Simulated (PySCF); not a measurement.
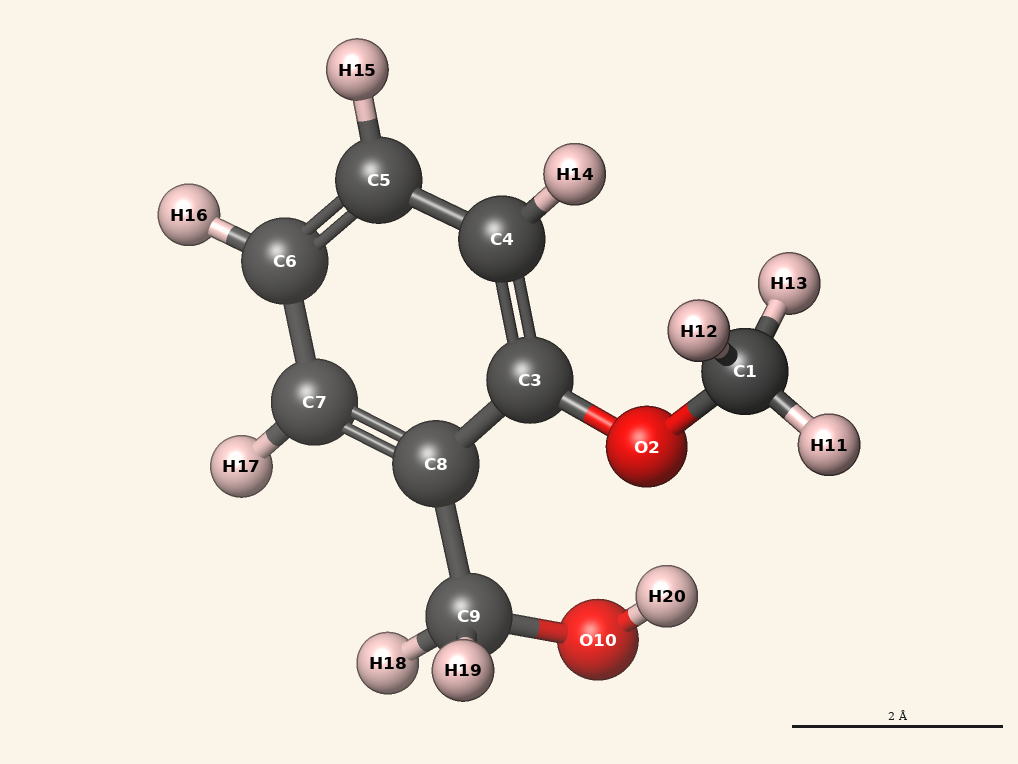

Computed geometry: PBE0-D3(BJ)/def2-SVP optimisation. No frequency run is at hand to confirm it as a minimum.

Which hydrogen bonds does the structure hold? Count O, N, F, S and Cl donors.

```csv
D–H···A,D–H (Å),H···A (Å),angle (°),kind
O10–H20···O2,0.97,2.04,131,intramolecular
```

Time and hardware: the PBE0-D3(BJ)/def2-SVP geometry optimisation behind this (20 atoms in its input) took 3 min on one thread of Intel Xeon Platinum 8488C, with a peak memory of 0.88 GiB. The host was shared, so the time is rough.
